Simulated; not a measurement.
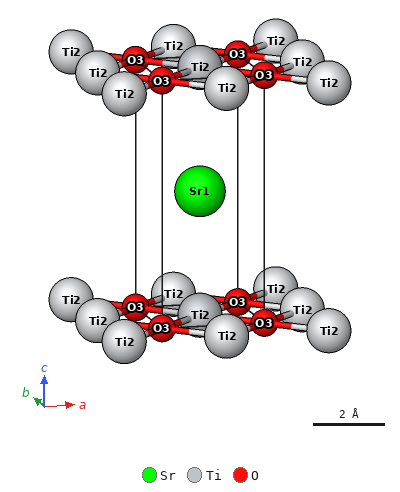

Figure 1. The input geometry (ball-and-stick view of the cell of the calculation, seen slightly off an axis; neighbours outside the cell are drawn fainter; atoms are numbered from 1 in the order of the input).

**SrTiO: single-point calculation**

SrTiO (P4/mmm, 3 atoms in the cell), computed with DFT, PBE, plane waves, PAW, no spin polarisation.

The structure was made by a generator, so it may or may not be a known phase. Some settings of this run were made unusual or wrong on purpose. Figures and captions count atoms from 1; the log counts them from 0 in places.

### What the program printed
```
Engine: dft, aarch64-unknown-linux-gnu
Pseudopotentials: kind: paw
Pseudopotential: Sr, paw, valence charge 10, recommended cutoff 420 eV (normal), Sr.paw
Pseudopotential: Ti, paw, valence charge 12, recommended cutoff 420 eV (normal), Ti.paw
Pseudopotential: O, paw, valence charge 6, recommended cutoff 420 eV (normal), O.paw
Functional definition: PBE
  parameter kappa = 0.804
  parameter beta = 0.06672455060314922
  exchange = pbe_x(kappa = kappa, mu = beta*pi^2/3)
  correlation = pbe_c(beta = beta)
Crystal: 3 atoms, lattice volume = 63.207 Å³
Basis set: ecut = 420 eV, 1203 PW (Γ), exchange–correlation on 40×40×96 points (8 copies of the dense FFT grid, shifted against one another)
Bands: 18, of which v1, the nominal top of the filled ones, is band 14 counted from 1 (13 counted from 0)
Symmetry: 16 space group operations
Space group: P4/mmm (ITA 123), of the structure as read, at distance tolerance 4.0e-5 Å
k-points: 1
Non-local potential: Sr, projectors of the file, l = 0: 3, l = 1: 2, l = 2: 2
Non-local potential: Ti, projectors of the file, l = 0: 3, l = 1: 2, l = 2: 3, l = 3: 1
Non-local potential: O, projectors of the file, l = 0: 2, l = 1: 2, l = 2: 1
PAW form: soft (Blöchl's): semilocal exchange-correlation on the pseudo side does not see the compensation charge
PAW one-centre angular grid: Sr, 110 points (default); XC on 64 Gauss nodes
PAW one-centre angular grid: Ti, 590 points (default); XC on 64 Gauss nodes
PAW one-centre angular grid: O, 110 points (default); XC on 64 Gauss nodes
Initial density: superposition of atomic densities (neutral atoms: chi_scale 0, normalization atom), corrected by the library's trained network
Initial wavefunctions: pseudopotential atomic-orbital guess
Functional: x = pbe(κ = 0.804, μ = 0.2195149727645171), c = pbe(β = 0.06672455060314922)
SCF iter   1: F=—  HF=-6609.822764 eV  |F-HF|=—  |Δ(HF+E_count)|=         —  Δρ=9.82e-2  dr2=8.21e0  ethr=1.77e-3  ⟨swp⟩=6.0  Hψ=106  notcnv=0
preconditioner: auto → none  [insulator: Δε(μ)=1.167 eV  Ē_g=10.798 eV  σ=0.100 eV  W_gap=1.00  n_scr=16 (ndim 8)  ℏωp=19.8 eV  f_vac=0.000  D(μ)=0.00/eV (n_scr^D=0)  ε∞_Penn≈4.4]
SCF iter   2: F=—  HF=-6626.396576 eV  |F-HF|=—  |Δ(HF+E_count)|=    1.66e1  Δρ=3.78e-1  dr2=2.83e2  ethr=1.77e-3  ⟨swp⟩=4.0  Hψ=48  notcnv=0  recentre
SCF iter   3: F=—  HF=-6609.262274 eV  |F-HF|=—  |Δ(HF+E_count)|=    1.71e1  Δρ=8.30e-2  dr2=6.41e0  ethr=1.77e-3  ⟨swp⟩=3.0  Hψ=45  notcnv=0
SCF iter   4: F=—  HF=-6608.402199 eV  |F-HF|=—  |Δ(HF+E_count)|=   8.60e-1  Δρ=6.23e-2  dr2=3.89e0  ethr=1.77e-3  ⟨swp⟩=2.0  Hψ=35  notcnv=0
SCF iter   5: F=—  HF=-6609.154694 eV  |F-HF|=—  |Δ(HF+E_count)|=   7.52e-1  Δρ=1.13e-1  dr2=2.10e1  ethr=1.77e-3  ⟨swp⟩=2.0  Hψ=42  notcnv=0  recentre
SCF iter   6: F=—  HF=-6608.276894 eV  |F-HF|=—  |Δ(HF+E_count)|=   8.78e-1  Δρ=4.93e-2  dr2=1.65e0  ethr=1.77e-3  ⟨swp⟩=2.0  Hψ=32  notcnv=0
SCF iter   7: F=—  HF=-6608.256999 eV  |F-HF|=—  |Δ(HF+E_count)|=   1.99e-2  Δρ=4.15e-2  dr2=1.19e0  ethr=1.77e-3  ⟨swp⟩=1.0  Hψ=26  notcnv=0
SCF iter   8: F=—  HF=-6608.264181 eV  |F-HF|=—  |Δ(HF+E_count)|=   7.18e-3  Δρ=7.84e-2  dr2=7.15e0  ethr=1.77e-3  ⟨swp⟩=1.0  Hψ=18  notcnv=0  recentre
SCF iter   9: F=—  HF=-6608.210196 eV  |F-HF|=—  |Δ(HF+E_count)|=   5.40e-2  Δρ=4.21e-2  dr2=1.14e0  ethr=1.77e-3  ⟨swp⟩=1.0  Hψ=26  notcnv=0
SCF iter  10: F=—  HF=-6608.155262 eV  |F-HF|=—  |Δ(HF+E_count)|=   5.49e-2  Δρ=7.66e-2  dr2=7.93e0  ethr=1.77e-3  ⟨swp⟩=2.0  Hψ=27  notcnv=0  recentre
SCF iter  11: F=—  HF=-6608.189578 eV  |F-HF|=—  |Δ(HF+E_count)|=   3.43e-2  Δρ=8.24e-2  dr2=9.41e0  ethr=1.77e-3  ⟨swp⟩=1.0  Hψ=26  notcnv=0
SCF iter  12: F=—  HF=-6608.226278 eV  |F-HF|=—  |Δ(HF+E_count)|=   3.67e-2  Δρ=9.35e-2  dr2=1.47e1  ethr=1.77e-3  ⟨swp⟩=2.0  Hψ=27  notcnv=0
SCF iter  13: F=—  HF=-6608.064530 eV  |F-HF|=—  |Δ(HF+E_count)|=   1.62e-1  Δρ=7.20e-2  dr2=9.61e0  ethr=1.77e-3  ⟨swp⟩=2.0  Hψ=28  notcnv=0
SCF iter  14: F=—  HF=-6607.928136 eV  |F-HF|=—  |Δ(HF+E_count)|=   1.36e-1  Δρ=9.39e-3  dr2=1.24e-1  ethr=1.77e-3  ⟨swp⟩=2.0  Hψ=20  notcnv=0
SCF iter  15: F=—  HF=-6607.930399 eV  |F-HF|=—  |Δ(HF+E_count)|=   2.26e-3  Δρ=1.51e-2  dr2=3.48e-1  ethr=4.44e-4  ⟨swp⟩=2.0  Hψ=23  notcnv=0  recentre
SCF iter  16: F=—  HF=-6607.924040 eV  |F-HF|=—  |Δ(HF+E_count)|=   6.36e-3  Δρ=4.90e-3  dr2=3.88e-2  ethr=4.44e-4  ⟨swp⟩=1.0  Hψ=18  notcnv=0
SCF iter  17: F=—  HF=-6607.923667 eV  |F-HF|=—  |Δ(HF+E_count)|=   3.72e-4  Δρ=2.85e-3  dr2=1.62e-2  ethr=1.39e-4  ⟨swp⟩=1.0  Hψ=26  notcnv=0
SCF iter  18: F=—  HF=-6607.923419 eV  |F-HF|=—  |Δ(HF+E_count)|=   2.48e-4  Δρ=3.62e-4  dr2=3.66e-4  ethr=5.79e-5  ⟨swp⟩=1.0  Hψ=18  notcnv=0
SCF iter  19: F=—  HF=-6607.923412 eV  |F-HF|=—  |Δ(HF+E_count)|=   6.76e-6  Δρ=1.27e-4  dr2=1.14e-5  ethr=1.31e-6  ⟨swp⟩=1.0  Hψ=18  notcnv=0
SCF iter  20: F=—  HF=-6607.923587 eV  |F-HF|=—  |Δ(HF+E_count)|=   1.74e-4  Δρ=2.48e-5  dr2=8.12e-7  ethr=4.08e-8  ⟨swp⟩=2.0  Hψ=23  notcnv=0
SCF iter  21: F=—  HF=-6607.923587 eV  |F-HF|=—  |Δ(HF+E_count)|=   7.90e-8  Δρ=1.16e-5  dr2=1.71e-7  ethr=2.90e-9  ⟨swp⟩=2.0  Hψ=20  notcnv=0
SCF iter  22: F=—  HF=-6607.923587 eV  |F-HF|=—  |Δ(HF+E_count)|=  7.72e-10  Δρ=8.41e-6  dr2=1.36e-7  ethr=3.57e-10  ⟨swp⟩=4.0  Hψ=55  notcnv=0
SCF iter  23: F=-6607.923586 eV  HF=-6607.923587 eV  |F-HF|=5.57e-9  |Δ(HF+E_count)|=   2.03e-9  Δρ=1.83e-6  dr2=6.21e-9  ethr=3.57e-10  ⟨swp⟩=2.0  Hψ=53  notcnv=0
SCF 1 converged in 23 iterations: F = -6607.923586 eV  dr2 = 6.21e-9
  greatest PAW one-centre occupation: 0.999 electrons in one spin orbital (limit 2), on the Ti atom at site 1 (counted from 0), in its partial waves of l = 0
```

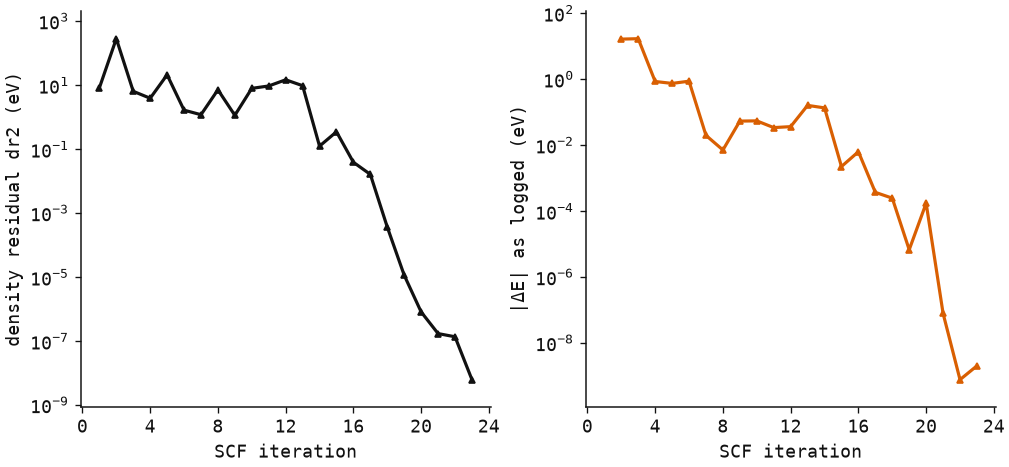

Figure 2. Convergence of the self-consistent field: density residual dr2 and size of the energy change against the SCF iteration. The residual falls unevenly and jumps up by a factor of two or more 5 times on the way down.

```
SCF converged after 23 iterations
Free energy (F): -6607.923586 eV
Harris-Foulkes:  -6607.923587 eV  (|F-HF|=5.57e-9)
Internal energy: -6607.832818 eV  (E = F + TS)
E sigma→0 (E₀):  -6607.878202 eV
Entropy (-TS):   -0.090769 eV (-30.256 meV/atom)
Fermi energy:    8.044497 eV
--- Per-component energies (eV) ---
  E_band       = -303.662710
  E_kinetic    = 695.409987
  E_local      = -2561.105211  (includes V_loc(G=0)·N_el)
  E_nonlocal   = 263.967997
  E_hartree    = 960.746667
  E_xc         = -344.255603
  E_vxc        = -377.545443  (∫ρ·V_xc dr)
  E_paw        = -3900.514996  (= ΣΔE_a)
  E_vpaw       = -245.883187  (= ΣTr[D̂ρ^β])
  E_aug_tail   = 0.002709  (compensation charges beyond the density's cutoff)
  E_ewald      = -1722.084368
  E_smearing   = -0.090769  (= −TS)
  E_closure    = 0.000000  (closes the sum)
  Σ components = -6607.923586   (vs F -6607.923586, Δ=0.00e0)
--- Forces (eV/Å), atoms counted from 1 ---
  atom   1  Sr     0.00000000     0.00000000     0.00000000
  atom   2  Ti     0.00000000     0.00000000     0.00000000
  atom   3  O      0.00000000     0.00000000     0.00000000
  max |Σ_I F_I| component: 6.20e-25 eV/Å
--- Stress (GPa, compression-positive) ---
       37.506966       0.000000       0.000000
        0.000000      37.506966       0.000000
        0.000000       0.000000       1.268254
  P = ⅓ Tr σ = 25.4274 GPa (254.274 kbar)
--- Band table (eV) ---
  k-point 0: bands = ["-49.1860", "-27.1590", "-26.0003", "-24.8866", "-24.8866", "-9.1447", "-8.4937", "-8.1466", "-8.1466", "5.3423", "5.9283", "7.4632", "7.4632", "7.9978", "8.0911", "9.3993", "9.9135", "9.9135"]
```

The run was set up as follows.

### Input file
```yaml
crystal:
  lattice:
    - [2.9771208935, 0.0, 0.0]
    - [0.0, 2.9771208935, 0.0]
    - [0.0, 0.0, 7.1314099236]
  atoms:
    - { symbol: Sr, position: [0.5, 0.5, 0.5] }
    - { symbol: Ti, position: [0.5, 0.5, 0.0] }
    - { symbol: O, position: [0.0, 0.0, 0.0] }
basis:
  ecutwfc: 420
kpoints:
  mp_grid: { grid: [1, 1, 1] }
hamiltonian:
  xc: pbe
scf:
  occupations: { method: gaussian, width: 0.1 }
  max_iter: 80
output:
  forces: true
  eigenvalues: true
  stress: true
```

Run as:
```bash
dft run input.yaml --threads 1 --pin off --max-ram 2560MiB --backend cpu --events-out ev --progress --plain --runs-dir out
```

### Outcome

```tsv
quantity	value
outcome	converged
space group (tolerance 0.01 Å)	P4/mmm (123)
electrons treated	28
free energy	−6607.9236 eV
Fermi energy	8.044 eV
gap on the k-point mesh	0.09 eV
pressure	25.43 GPa
largest force (length of the vector)	under 0.001 eV/Å
hardware	1 thread of Arm Neoverse V2, 256 GiB of memory available, shared host
wall time	0.84 s
peak memory	0.26 GiB
```

### What went wrong

This input holds a deliberate fault: one k-point for a small cell (`kpoints.mp_grid.grid`). One point cannot sample the zone of a small cell. The run converged all the same; its numbers are those of the faulty input and shouldn't be used.
